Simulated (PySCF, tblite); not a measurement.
# C3H12AsNSi: geometry, infrared bands and NMR shifts

Aim: predict the infrared bands and NMR shifts of C3H12AsNSi (`CC[As](C)[SiH2]N`).

The runs use tblite 0.8.0 and PySCF 2.14.0, with density-fitted response routines of our own; the level of theory stands in each step. All values are computed, except where a source is named. Atoms are numbered from 0 throughout.

## (1) Starting geometry

18 atoms, charge 0, multiplicity 1; geometry from: force field or distance geometry start.

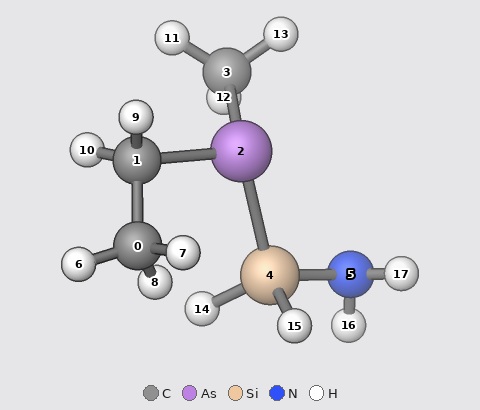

As it starts; carbon grey, arsenic purple, silicon light orange, nitrogen blue, hydrogen white, atoms numbered; sticks join atoms by distance.

## (2) Optimising the geometry with GFN2-xTB

The job: settings as JSON, then the geometry in Å.

```
{"job": {"kind": "relax", "xc": "GFN2-xTB", "basis": "xTB"}, "charge": 0, "multiplicity": 1}
C     -1.166000    -2.002300    -0.145100
C     -1.848100    -0.624800    -0.091900
As    -0.344200     0.597600     0.364400
C     -0.810300     2.349500    -0.415100
Si     1.541800    -0.333800    -0.573000
N      2.930900     0.802600    -0.587900
H     -1.823700    -2.763100    -0.601200
H     -0.828300    -2.312200     0.879000
H     -0.276700    -1.848100    -0.801200
H     -2.589600    -0.574600     0.731500
H     -2.315500    -0.359900    -1.061900
H     -1.909800     2.335400    -0.628200
H     -0.243300     2.591600    -1.306100
H     -0.538600     3.111500     0.352500
H      1.305100    -0.705900    -1.978000
H      1.948900    -1.498000     0.247500
H      3.621800     0.488600    -1.294600
H      3.336900     0.752200     0.368200
```

The run is started by

```bash
> OMP_NUM_THREADS=1 python probes_run.py task.json out
```

This one command runs all jobs of the session in turn.

What it wrote:

```text
step      E/eV     max force
  0    -531.48477    2.083
  1    -531.67421    1.652
  2    -531.86184    1.084
  3    -531.91287    0.823
  4    -531.98375    0.451
  5    -532.00011    0.464
  6    -532.05083    0.635
  7    -532.08923    0.678
  8    -532.13349    0.549
  9    -532.16285    0.440
 10    -532.18357    0.308
 11    -532.19982    0.358
 12    -532.21569    0.266
 13    -532.22914    0.285
 14    -532.24171    0.323
 15    -532.25539    0.366
 16    -532.26940    0.316
 17    -532.28226    0.251
 18    -532.29340    0.247
 19    -532.30226    0.233
 20    -532.30864    0.199
 21    -532.31315    0.160
 22    -532.31711    0.149
 23    -532.32147    0.191
 24    -532.32603    0.220
 25    -532.33063    0.193
 26    -532.33551    0.200
 27    -532.34096    0.262
 28    -532.34655    0.260
 29    -532.35123    0.187
 30    -532.35416    0.111
 31    -532.35590    0.096
 32    -532.35740    0.100
 33    -532.35980    0.135
 34    -532.36270    0.135
 35    -532.36608    0.147
 36    -532.36946    0.148
 37    -532.37320    0.139
 38    -532.37738    0.176
 39    -532.38142    0.158
 40    -532.38474    0.158
 41    -532.38790    0.137
 42    -532.39171    0.202
 43    -532.39649    0.240
 44    -532.40148    0.213
 45    -532.40538    0.148
 46    -532.40712    0.212
 47    -532.41044    0.112
 48    -532.41256    0.095
 49    -532.41417    0.074
 50    -532.41516    0.079
 51    -532.41604    0.062
 52    -532.41690    0.061
 53    -532.41776    0.091
 54    -532.41875    0.082
 55    -532.41987    0.072
 56    -532.42079    0.058
 57    -532.42149    0.059
 58    -532.42219    0.079
 59    -532.42313    0.085
 60    -532.42432    0.079
 61    -532.42564    0.076
 62    -532.42692    0.094
 63    -532.42829    0.122
 64    -532.43010    0.122
 65    -532.43300    0.110
 66    -532.43855    0.150
 67    -532.43997    0.118
 68    -532.44185    0.101
 69    -532.44271    0.147
 70    -532.44414    0.084
 71    -532.44558    0.054
 72    -532.44647    0.064
 73    -532.44733    0.068
 74    -532.44812    0.076
 75    -532.44907    0.073
 76    -532.44986    0.061
 77    -532.45045    0.062
 78    -532.45089    0.048
 79    -532.45142    0.055
 80    -532.45202    0.053
 81    -532.45249    0.041
 82    -532.45271    0.024
 83    -532.45278    0.019
 84    -532.45283    0.017
 85    -532.45291    0.020
 86    -532.45299    0.020
 87    -532.45308    0.018
 88    -532.45316    0.024
 89    -532.45323    0.024
 90    -532.45328    0.019
 91    -532.45333    0.016
 92    -532.45337    0.016
 93    -532.45342    0.028
 94    -532.45349    0.033
 95    -532.45357    0.025
 96    -532.45363    0.013
 97    -532.45367    0.012
 98    -532.45370    0.016
 99    -532.45372    0.016
100    -532.45375    0.013
101    -532.45377    0.015
102    -532.45380    0.017
103    -532.45384    0.016
104    -532.45389    0.017
105    -532.45396    0.019
106    -532.45402    0.023
107    -532.45409    0.028
108    -532.45417    0.028
109    -532.45428    0.031
110    -532.45438    0.025
111    -532.45444    0.013
112    -532.45448    0.015
113    -532.45452    0.017
114    -532.45460    0.019
115    -532.45469    0.022
116    -532.45479    0.019
117    -532.45486    0.017
118    -532.45491    0.015
119    -532.45495    0.014
120    -532.45499    0.013
121    -532.45502    0.013
122    -532.45506    0.015
123    -532.45511    0.015
124    -532.45516    0.018
125    -532.45522    0.016
126    -532.45528    0.022
127    -532.45535    0.028
128    -532.45545    0.029
129    -532.45557    0.034
130    -532.45570    0.032
131    -532.45582    0.027
132    -532.45593    0.029
133    -532.45606    0.037
134    -532.45617    0.032
135    -532.45626    0.025
136    -532.45631    0.014
137    -532.45635    0.014
138    -532.45639    0.014
139    -532.45643    0.015
140    -532.45645    0.014
141    -532.45648    0.013
142    -532.45651    0.017
143    -532.45655    0.017
144    -532.45659    0.017
145    -532.45664    0.017
146    -532.45669    0.021
147    -532.45674    0.026
148    -532.45680    0.021
149    -532.45685    0.016
150    -532.45688    0.013
151    -532.45689    0.010
152    -532.45690    0.010
```

Along the way: (not every step is listed)

```
step  energy from step 0 (eV)  largest force (eV/Å)
   0                   0.0000                2.0827
   1                  -0.1894                1.6518
   2                  -0.3771                1.0844
   3                  -0.4281                0.8231
   4                  -0.4990                0.4507
   5                  -0.5153                0.4640
   6                  -0.5661                0.6352
   7                  -0.6045                0.6777
   8                  -0.6487                0.5492
  21                  -0.8284                0.1599
  34                  -0.8779                0.1349
  47                  -0.9257                0.1124
  60                  -0.9395                0.0793
  73                  -0.9626                0.0679
  86                  -0.9682                0.0199
  99                  -0.9689                0.0163
 112                  -0.9697                0.0150
 125                  -0.9705                0.0163
 138                  -0.9716                0.0141
 147                  -0.9720                0.0258
 148                  -0.9720                0.0214
 149                  -0.9721                0.0163
 150                  -0.9721                0.0126
 151                  -0.9721                0.0100
 152                  -0.9721                0.0097
```

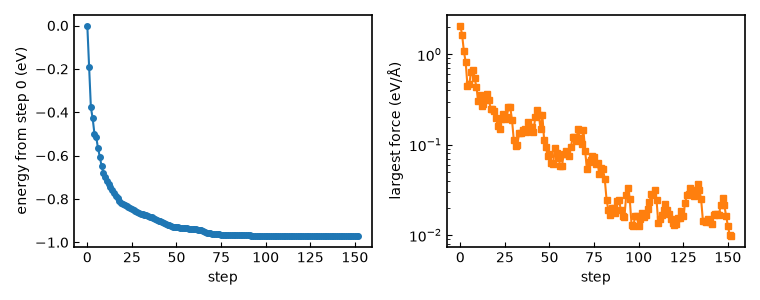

Energy and force, step by step.

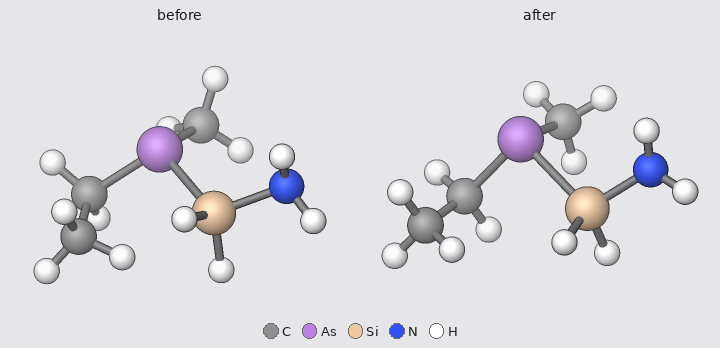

The geometry before (left) and after (right).

Close pairs (by a distance rule), those that changed most:

```
   bond  before (Å)  after (Å)  change (Å)
 Si4–N5       1.795      1.729      -0.065
 N5–H17       1.040      1.008      -0.032
  C0–H7       1.122      1.091      -0.031
 N5–H16       1.037      1.007      -0.030
 C3–H11       1.120      1.091      -0.029
As2–Si4       2.303      2.330      +0.027
 C3–H13       1.115      1.089      -0.026
  C0–H8       1.116      1.090      -0.026
```

The next job starts from the end point, and lists it.

## (3) Harmonic vibrations with GFN2-xTB

The job: settings as JSON, then the geometry in Å.

```
{"job": {"kind": "ir", "xc": "GFN2-xTB", "basis": "xTB"}, "charge": 0, "multiplicity": 1}
C     -1.468422    -2.161184     0.096120
C     -1.569375    -0.685954    -0.269988
As    -0.185328     0.422810     0.632142
C     -0.641301     2.109406    -0.292548
Si     1.576405    -0.159731    -0.776922
N      2.809946     1.015131    -0.478601
H     -2.246049    -2.742579    -0.399803
H     -1.578409    -2.292679     1.173125
H     -0.499550    -2.564253    -0.198053
H     -2.553807    -0.306476     0.025515
H     -1.490995    -0.562998    -1.354509
H     -1.573916     2.516465     0.101633
H     -0.758384     1.954607    -1.364410
H      0.143796     2.847271    -0.132952
H      1.319759    -0.030540    -2.222068
H      2.028874    -1.556104    -0.578651
H      3.679778     0.931011    -0.979268
H      2.998218     1.272114     0.478062
```

What it wrote:

```text
mode    cm-1     km/mol
  1      26.7      1.08
  2      71.5      0.20
  3     108.2      0.35
  4     137.6      0.18
  5     156.7      0.20
  6     162.9      4.25
  7     184.3      0.13
  8     216.9     18.21
  9     237.6      1.61
 10     275.0      1.77
 11     362.8      0.12
 12     436.6     20.20
 13     545.2    113.25
 14     551.3     26.00
 15     568.7     41.90
 16     588.9    145.89
 17     690.0    277.58
 18     743.3     18.04
 19     803.4     59.12
 20     819.1    130.18
 21     824.0     39.34
 22     840.3    294.95
 23     876.9    157.74
 24     972.6      2.20
 25    1009.0      1.58
 26    1069.7      1.00
 27    1234.1      1.88
 28    1252.3     13.95
 29    1314.9      1.21
 30    1410.8      2.34
 31    1462.3      1.13
 32    1467.7      2.32
 33    1472.4      0.66
 34    1498.1      1.30
 35    1502.6      2.34
 36    1529.2     40.53
 37    2077.7    449.88
 38    2156.0    278.69
 39    2904.8     59.25
 40    2924.4     38.79
 41    2965.6     57.19
 42    2979.0     24.89
 43    2992.0     20.08
 44    2994.4     54.60
 45    2996.7     67.07
 46    3007.8     23.88
 47    3458.3      0.81
 48    3495.4      5.95
```

Which atoms move in the most intense modes:

```
cm⁻¹  km/mol                                   atoms
 545   113.2   H16 35 %, H17 29 %, N5 12 %, H15 11 %
 589   145.9             H14 38 %, H15 29 %, N5 11 %
 690   277.6                      H15 46 %, H14 32 %
 819   130.2            H14 27 %, H12 23 %, H15 21 %
 840   294.9  H16 28 %, H17 25 %, H15 15 %, H14 11 %
 877   157.7                       N5 50 %, Si4 37 %
2078   449.9                                H15 94 %
2156   278.7                                H14 94 %
```

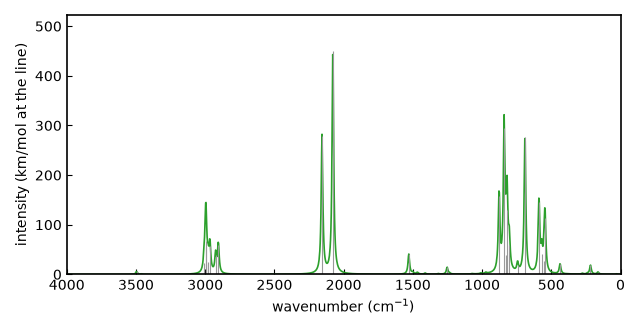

The infrared spectrum from these modes, unscaled. Lines are broadened to a width of 14 cm⁻¹ (Lorentzian).

## (4) Nuclear shieldings: PBE0/pcSseg-1

The job, as its differences from that of step 3:

```diff
@@ -1,2 +1,2 @@
-{"job": {"kind": "ir", "xc": "GFN2-xTB", "basis": "xTB"}, "charge": 0, "multiplicity": 1}
+{"job": {"kind": "nmr", "xc": "PBE0", "basis": "pcSseg-1"}, "charge": 0, "multiplicity": 1}
 C     -1.468422    -2.161184     0.096120
```

With the program's defaults for keys left out, this is: GIAO PBE0/pcSseg-1 NMR shielding, non-relativistic, gas phase.

What it wrote:

```text
coarse grid: 64072 points
cycle   1  E = -2700.7364619002  dE = -5.791e-01  |g| = 8.436e-01  |ddm| = 3.779e+00
cycle   2  E = -2700.6950140821  dE =  4.145e-02  |g| = 8.282e-01  |ddm| = 1.044e+00
cycle   3  E = -2700.8091263965  dE = -1.141e-01  |g| = 1.546e-01  |ddm| = 7.499e-01
cycle   4  E = -2700.8144419935  dE = -5.316e-03  |g| = 3.522e-02  |ddm| = 1.689e-01
cycle   5  E = -2700.8146554859  dE = -2.135e-04  |g| = 7.568e-03  |ddm| = 3.008e-02
cycle   6  E = -2700.8146686483  dE = -1.316e-05  |g| = 2.124e-03  |ddm| = 9.055e-03
cycle   7  E = -2700.8146698424  dE = -1.194e-06  |g| = 7.001e-04  |ddm| = 3.016e-03
final grid: 134080 points
cycle   8  E = -2700.8147142324  dE =  5.123e-08  |g| = 9.437e-04  |ddm| = 1.855e-03
cycle   9  E = -2700.8147139971  dE =  2.353e-07  |g| = 1.343e-03  |ddm| = 1.932e-03
cycle  10  E = -2700.8147144566  dE = -4.595e-07  |g| = 8.362e-05  |ddm| = 1.151e-03
cycle  11  E = -2700.8147144583  dE = -1.707e-09  |g| = 8.028e-06  |ddm| = 7.117e-05
cycle  12  E = -2700.8147144583  dE = -1.364e-12  |g| = 2.703e-06  |ddm| = 9.330e-06
converged SCF energy = -2700.8147144583

GIAO shielding tensors (ppm)
atom      isotropic    diamagn.    paramagn.     s11        s22        s33       span
  0 C      171.153     246.760     -75.607    160.595    165.738    187.125     26.530
  1 C      162.509     249.848     -87.339    140.184    167.037    180.305     40.121
  2 As    1631.959    2878.831   -1246.873   1473.057   1604.779   1818.039    344.982
  3 C      177.335     249.195     -71.861    164.592    175.867    191.544     26.952
  4 Si     367.996     880.360    -512.364    315.048    349.979    438.961    123.913
  5 N      268.023     315.914     -47.891    223.968    265.538    314.562     90.594
  6 H       30.262      27.774       2.489     25.102     26.979     38.706     13.604
  7 H       30.437      29.875       0.562     25.678     28.771     36.862     11.184
  8 H       30.722      30.705       0.017     24.805     30.936     36.426     11.621
  9 H       30.070      31.767      -1.698     24.083     29.197     36.929     12.846
 10 H       29.844      32.707      -2.863     24.747     29.151     35.632     10.885
 11 H       30.572      30.241       0.330     25.058     27.381     39.276     14.218
 12 H       30.490      31.210      -0.720     25.335     28.135     38.001     12.666
 13 H       30.469      30.184       0.286     24.472     27.951     38.985     14.513
 14 H       26.743      30.379      -3.636     23.459     25.747     31.023      7.564
 15 H       26.154      30.105      -3.951     21.477     25.608     31.378      9.900
 16 H       31.786      28.602       3.185     23.176     27.071     45.112     21.935
 17 H       32.031      31.866       0.164     23.623     30.371     42.097     18.474
```

Wall time 61 s (1 thread of Arm Neoverse V1, shared host); peak memory 0.89 GiB.

Shifts follow as δ = σ(reference) − σ, with reference shieldings (ppm) from runs at the same level and on the same kind of geometry: 1H TMS 31.72, 13C TMS 186.9, 29Si TMS 349.2, 15N NH3 267.7, 75As AsH3 1989. The references are single molecules in the gas phase, so shifts against H2O, NH3, PH3, H3PO4 or CFCl3 are not on the usual liquid scales and can be off by tens of ppm. Shifts against hydride references such as AlH4− lie on their own scale. Atoms listed in one row are averaged.

```
        atoms                               environment  σ (ppm)  δ (ppm)
           C1                      sp3 CH2 bonded to As    162.5     24.4
           C0                             methyl carbon    171.2     15.8
           C3                methyl carbon bonded to As    177.3      9.6
     H14, H15     hydrogen on a silicon bonded to As, N    26.45     5.27
      H9, H10       hydrogen on an sp3 CH2 bonded to As    29.96     1.76
   H6, H7, H8               hydrogen on a methyl carbon    30.47     1.24
H11, H12, H13  hydrogen on a methyl carbon bonded to As    30.51     1.21
     H16, H17       hydrogen on a nitrogen bonded to Si    31.91    -0.19
          As2                 arsenic bonded to 2 C, Si     1632      357
          Si4              silicon bonded to As, N, 2 H    368.0    -18.8
           N5                nitrogen bonded to Si, 2 H    268.0     -0.3
```

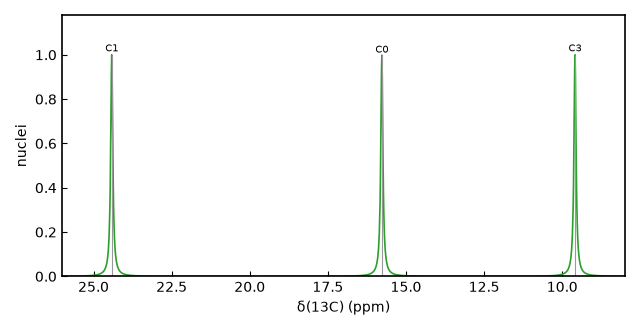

13C lines at the computed shifts, without couplings. Lines are broadened to a width of 0.08 ppm (Lorentzian).

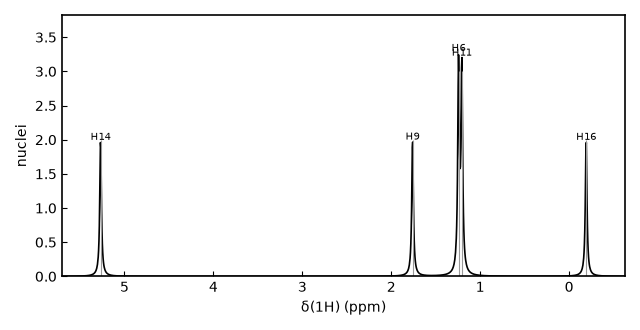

1H lines at the computed shifts, without couplings. Lines are broadened to a width of 0.02 ppm (Lorentzian).

Charges from the same density, by scheme (e):

```
atoms  Mulliken    IAO  Hirshfeld  ESP fit
   C0     -0.26  -0.41      -0.12    -0.50
   C1     -0.41  -0.42      -0.11     0.20
  As2     -0.21   0.22       0.11    -0.32
   C3     -0.41  -0.60      -0.17    -0.08
  Si4      0.69   0.67       0.29     0.71
   N5     -0.64  -0.84      -0.32    -1.00
```

Mulliken charges:

C0 -0.26; C1 -0.41; As2 -0.21; C3 -0.41; Si4 0.69; N5 -0.64; H6 0.12; H7 0.12; H8 0.12; H9 0.14; H10 0.14; H11 0.14; H12 0.13; H13 0.14; H14 -0.10; H15 -0.11; H16 0.19; H17 0.19

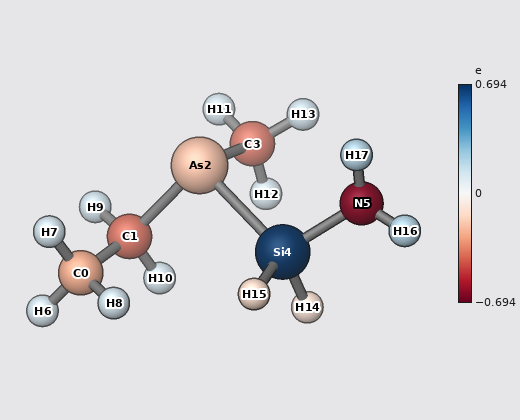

Mulliken charges, as colours on the atoms.

Mayer bond orders: C0–C1 1.04, C1–As2 0.99, As2–C3 1.02, As2–Si4 0.90, Si4–N5 1.01.

The fields below are evaluated on a grid from the run's orbitals.

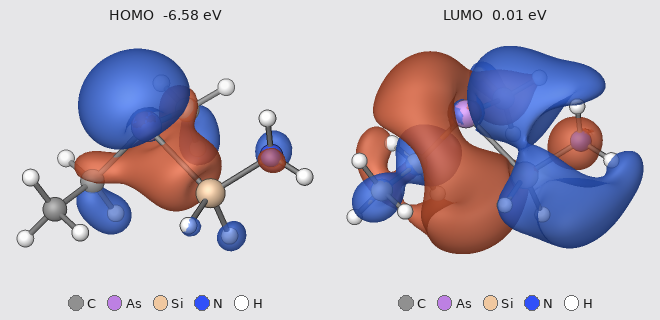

Frontier orbitals at PBE0/pcSseg-1; each surface holds 70 % of the orbital's density, blue and red mark the sign.

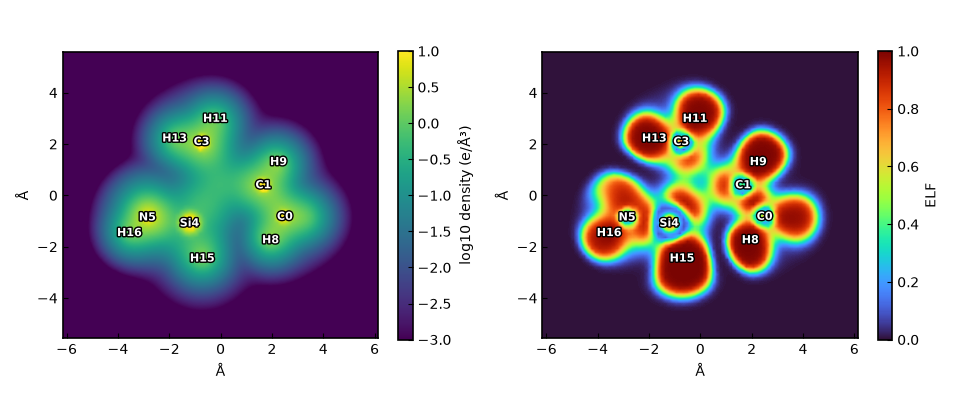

Density (left) and ELF (right) in a plane through or near 11 of the atoms.

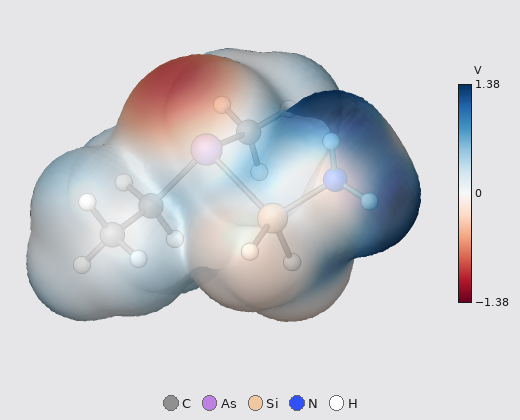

Electrostatic potential on the surface of density 0.002 e/bohr³; red is low, blue high. It runs from -1.15 V near N5 to 1.38 V near H16.

## (5) Results

```
                                                              quantity                              value
                             strongest single infrared mode (GFN2-xTB)              2078 cm⁻¹, 450 km/mol
                                          zero-point energy (GFN2-xTB)                      89.2 kcal/mol
                                13C shifts against TMS (PBE0/pcSseg-1)                24.4, 15.8, 9.6 ppm
1H shifts against TMS (PBE0/pcSseg-1, means over atoms taken as alike)  5.27, 1.76, 1.24, 1.21, -0.19 ppm
                              75As shifts against AsH3 (PBE0/pcSseg-1)                            357 ppm
                               29Si shifts against TMS (PBE0/pcSseg-1)                          -18.8 ppm
                                15N shifts against NH3 (PBE0/pcSseg-1)                           -0.3 ppm
                                 surface potential, least and greatest                 -1.15 V and 1.38 V
```

**Reading.** Relaxing lowered the energy by 0.972 eV in 152 steps; the close pair that moved most is Si4–N5, from 1.795 to 1.729 Å. No mode is imaginary among the 48: a minimum at this level. The strongest single mode, at 2078 cm⁻¹, moves mainly H15. GFN2-xTB is a fitted tight-binding method: band positions and strengths are rough. Its intensities can rank the bands wrongly. At PBE0/pcSseg-1: The largest span, 345 ppm, is at As2, where the paramagnetic term is -1247 ppm. Spin-orbit coupling is left out, which matters for shieldings and couplings at and beside the heavy atoms.
